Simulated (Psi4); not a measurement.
# Polarizability calculation, with input and output: GeHF

The run: polarizability calculation of GeHF, SMILES [F][GeH]. Method and program: CAM-B3LYP/pcseg-0, RKS (Psi4 1.11).

The geometry comes from this level: PBE0-D4/def2-TZVP.

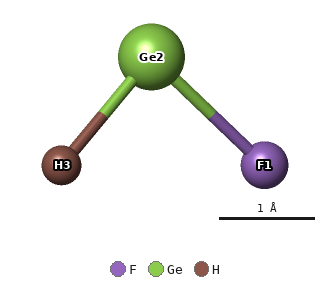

**Figure 1.** The input geometry (ball-and-stick view, seen at a tilt; atoms are numbered from 1 in the order of the input). Sticks mark near contacts.

## The input (job.py)
```python
import psi4

psi4.set_memory(1600000000)
psi4.set_num_threads(1)
psi4.core.set_output_file('run.log', False)

mol = psi4.geometry("""
0 1
F      0.672100     1.012600     0.469700
Ge    -0.657900     0.195200    -0.335600
H     -0.025200    -1.272700    -0.147400
units angstrom
symmetry c1
""")

psi4.set_options({
    'basis': 'pcseg-0',
    'reference': 'rks',
    'puream': True,
    'scf_type': 'pk',
    'dft_radial_points': 99,
    'dft_spherical_points': 590,
})

e, wfn = psi4.properties('CAM-B3LYP', properties=['dipole_polarizabilities'], molecule=mol, return_wfn=True)
print(f'CAM-B3LYP energy: {e:.10f} Eh')
```

Hardware: 1 thread of AMD EPYC (Zen 5), 16 GiB of memory available, shared host.

Launch command:
```bash
python job.py
```

## Log
```
=> Loading Basis Set <=

    Name: PCSEG-0
    Role: ORBITAL
    Keyword: BASIS

         ---------------------------------------------------------
                                   SCF
                              RKS Reference
                        1 Threads,   1525 MiB Core
         ---------------------------------------------------------

  ==> Geometry <==

    Molecular point group: c1
    Full point group: Cs

    Geometry (in Angstrom), charge = 0, multiplicity = 1:

       Center              X                  Y                   Z               Mass
    ------------   -----------------  -----------------  -----------------  -----------------
         F            1.231923120190     0.670657292439     0.000000000000    18.998403162730
         GE          -0.321046098936    -0.150218736233     0.000000000000    73.921177761000
         H            0.324990584252    -1.624361044145    -0.000000000000     1.007825032230

  Running in c1 symmetry.

  Rotational constants: A =      6.59596  B =      0.35963  C =      0.34104 [cm^-1]
  Rotational constants: A = 197741.99294  B =  10781.45790  C =  10224.01539 [MHz]
  Nuclear repulsion =   99.212640357430828

  Charge       = 0
  Multiplicity = 1
  Electrons    = 42
  Nalpha       = 21
  Nbeta        = 21

  ==> Algorithm <==

  SCF Algorithm Type is PK.
  DIIS enabled.
  MOM disabled.
  Fractional occupation disabled.
  Guess Type is SAD.
  Energy threshold   = 1.00e-06
  Density threshold  = 1.00e-06
  Integral threshold = 1.00e-12

  ==> Primary Basis <==

  Basis Set: PCSEG-0
    Blend: PCSEG-0
    Number of shells: 17
    Number of basis functions: 33
    Number of Cartesian functions: 34
    Spherical Harmonics?: true
    Max angular momentum: 2

  ==> DFT Potential <==

   => LibXC <=

    Version 7.1.2

   => Composite Functional: CAM-B3LYP <=

    CAM-B3LYP Hyb-GGA Exchange-Correlation Functional

    Deriv               =              1
    GGA                 =           TRUE
    Meta                =          FALSE

    Exchange Hybrid     =           TRUE
    MP2 Hybrid          =          FALSE

   => Exchange Functionals <=

    0.3500         Becke 88 [omega = 0.3300]
    0.4600   Short-range recipe for B88 functional - erf [omega = 0.3300]

   => Exact (HF) Exchange <=

    0.4600            HF,LR [omega = 0.3300]
    0.1900               HF

   => Correlation Functionals <=

    0.1900   Vosko, Wilk & Nusair (VWN5)
    0.8100   Lee, Yang & Parr

   => LibXC Density Thresholds  <==

    XC_HYB_GGA_XC_CAM_B3LYP:  1.00E-14

   => Molecular Quadrature <=

    Radial Scheme          =       TREUTLER
    Pruning Scheme         =           NONE
    Nuclear Scheme         =       TREUTLER

    Blocking Scheme        =         OCTREE
    BS radius alpha        =              1
    Pruning alpha          =              1
    Radial Points          =             99
    Spherical Points       =            590
    Total Points           =         165526
    Total Blocks           =           1271
    Max Points             =            256
    Max Functions          =             32
    Weights Tolerance      =       1.00E-15

  ==> Integral Setup <==

  Using in-core PK algorithm.
   Calculation information:
      Number of atoms:                   3
      Number of AO shells:              17
      Number of primitives:             35
      Number of atomic orbitals:        34
      Number of basis functions:        33

      Integral cutoff                 1.00e-12
      Number of threads:                 1

  Performing in-core PK
  Using 472923 doubles for integral storage.
  We computed 11244 shell quartets total.
  Whereas there are 11781 unique shell quartets.

  Computing range-separated integrals for PK
  We computed 11244 wK shell quartets total.
  Whereas there are 11781 wK unique shell quartets.

  ==> DiskJK: Disk-Based J/K Matrices <==

    J tasked:                  Yes
    K tasked:                  Yes
    wK tasked:                 Yes
    Omega:               3.300E-01
    Memory [MiB]:             1020
    Schwarz Cutoff:          1E-12

  Cached 100.0% of DFT collocation blocks in 0.121 [GiB].

  Minimum eigenvalue in the overlap matrix is 5.5656319494E-02.
  Reciprocal condition number of the overlap matrix is 1.8434247587E-02.
    Using symmetric orthogonalization.

  ==> Pre-Iterations <==

  SCF Guess: Superposition of Atomic Densities via on-the-fly atomic UHF (no occupation information).

   -------------------------
    Irrep   Nso     Nmo
   -------------------------
     A         33      33
   -------------------------
    Total      33      33
   -------------------------

  ==> Iterations <==

                        Total Energy        Delta E     RMS |[F,P]|

   @RKS iter SAD: -2170.72182028094039   -2.17072e+03   0.00000e+00
   @RKS iter   1: -2174.24196764539965   -3.52015e+00   3.11328e-02 ADIIS/DIIS
   @RKS iter   2: -2174.62432214979799   -3.82355e-01   1.09270e-02 ADIIS/DIIS
   @RKS iter   3: -2174.66956421168379   -4.52421e-02   6.22090e-03 ADIIS/DIIS
   @RKS iter   4: -2174.68167327045967   -1.21091e-02   1.21533e-03 ADIIS/DIIS
   @RKS iter   5: -2174.68220686267978   -5.33592e-04   8.86069e-05 DIIS
   @RKS iter   6: -2174.68221267732361   -5.81464e-06   8.22396e-06 DIIS
   @RKS iter   7: -2174.68221285123673   -1.73913e-07   2.41048e-06 DIIS
   @RKS iter   8: -2174.68221285877371   -7.53698e-09   2.71968e-07 DIIS
  Energy and wave function converged.

  ==> Post-Iterations <==

   Electrons on quadrature grid:
      Ntotal   =   42.0000002146 ; deviation = 2.146e-07

    Orbital Energies [Eh]
    ---------------------

    Doubly Occupied:

       1A   -398.571767     2A    -49.309512     3A    -44.370220
       4A    -44.368346     5A    -44.366505     6A    -24.707295
       7A     -6.209807     8A     -4.499565     9A     -4.493039
      10A     -4.486673    11A     -1.320532    12A     -1.307992
      13A     -1.304064    14A     -1.302559    15A     -1.296818
      16A     -1.191339    17A     -0.601252    18A     -0.466648
      19A     -0.450527    20A     -0.435669    21A     -0.307719

    Virtual:

      22A     -0.062427    23A      0.059731    24A      0.122353
      25A      0.281606    26A      0.678713    27A      0.793520
      28A      0.801087    29A      0.877146    30A      1.498927
      31A      1.881675    32A      1.899031    33A      2.099291

    Final Occupation by Irrep:
              A
    DOCC [    21 ]
    NA   [    21 ]
    NB   [    21 ]

  @RKS Final Energy: -2174.68221285877371

   => Energetics <=

    Nuclear Repulsion Energy =             99.2126403574308284
    One-Electron Energy =               -3228.8972846283022591
    Two-Electron Energy =                1024.7946139680057058
    DFT Exchange-Correlation Energy =     -69.7921825559072175
    Empirical Dispersion Energy =           0.0000000000000000
    VV10 Nonlocal Energy =                  0.0000000000000000
    Total Energy =                      -2174.6822128587732550

Computation Completed

Properties will be evaluated at   0.000000,   0.000000,   0.000000 [a0]

Properties computed using the CAM-B3LYP density matrix

 Multipole Moments:

 ------------------------------------------------------------------------------------
     Multipole            Electronic (a.u.)      Nuclear  (a.u.)        Total (a.u.)
 ------------------------------------------------------------------------------------

 L = 1.  Multiply by 2.5417464519 to convert [e a0] to [Debye]
 Dipole X            :         -2.7887600            2.1520645           -0.6366955
 Dipole Y            :          0.4746489           -0.7472827           -0.2726338
 Dipole Z            :          0.0000000           -0.0000000            0.0000000
 Magnitude           :                                                    0.6926112

 ------------------------------------------------------------------------------------

         ---------------------------------------------------------
                       CPSCF Linear Response Solver
         ---------------------------------------------------------

   ==> Requested Responses <==

    Dipole polarizabilities

   ==> Coupled-Perturbed RKS Solver <==

    Maxiter             =         100
    Convergence         =   1.000E-06
    Number of equations =           3
   -----------------------------------------------------
     Iter   Residual RMS      Max RMS  Remain  Time [s]
   -----------------------------------------------------
    Guess      2.369e+00    2.608e+00       3         1
        1      1.279e+00    1.783e+00       3         1
        2      2.367e-01    3.484e-01       3         1
        3      3.937e-02    4.921e-02       3         2
        4      8.418e-03    9.958e-03       3         2
        5      1.210e-03    1.731e-03       3         3
        6      2.349e-04    3.814e-04       3         3
        7      4.456e-05    7.654e-05       3         3
        8      4.511e-06    7.454e-06       3         4
        9      6.432e-07    8.961e-07       0         4
   -----------------------------------------------------

    Solver has converged.

   ==> Response Properties <==

    => Dipole polarizabilities <=

              X          Y          Z
    ----- ---------- ---------- ----------
      X     22.55202   -2.23715   -0.00000
      Y     -2.23715   32.70684   -0.00000
      Z      0.00000   -0.00000   18.51494

	total time  =          6 seconds =       0.10 minutes
```

## Standard output
```
CAM-B3LYP energy: -2174.6822128588 Eh
```

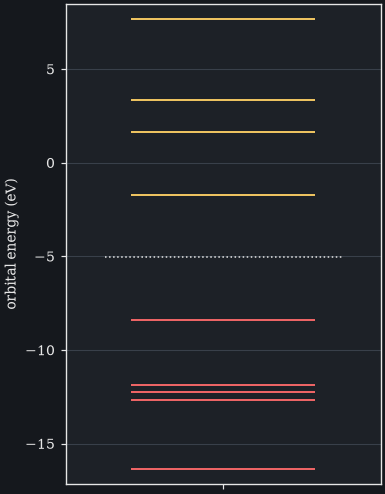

**Figure 2.** Orbital energies near the frontier; the dotted line parts filled from empty levels, and levels within 0.02 eV of each other stand side by side. Highest filled −8.37 eV, lowest empty −1.70 eV, 6.67 eV apart.

## Summary

```json
{"quantity": "outcome", "value": "converged"}
{"quantity": "total energy", "value": "−2174.682213 hartree"}
{"quantity": "basis functions", "value": "33"}
{"quantity": "HOMO", "value": "−8.37 eV"}
{"quantity": "LUMO", "value": "−1.70 eV"}
{"quantity": "dipole moment", "value": "1.76 D"}
{"quantity": "wall time", "value": "6.9 s"}
{"quantity": "peak memory", "value": "0.34 GiB"}
```
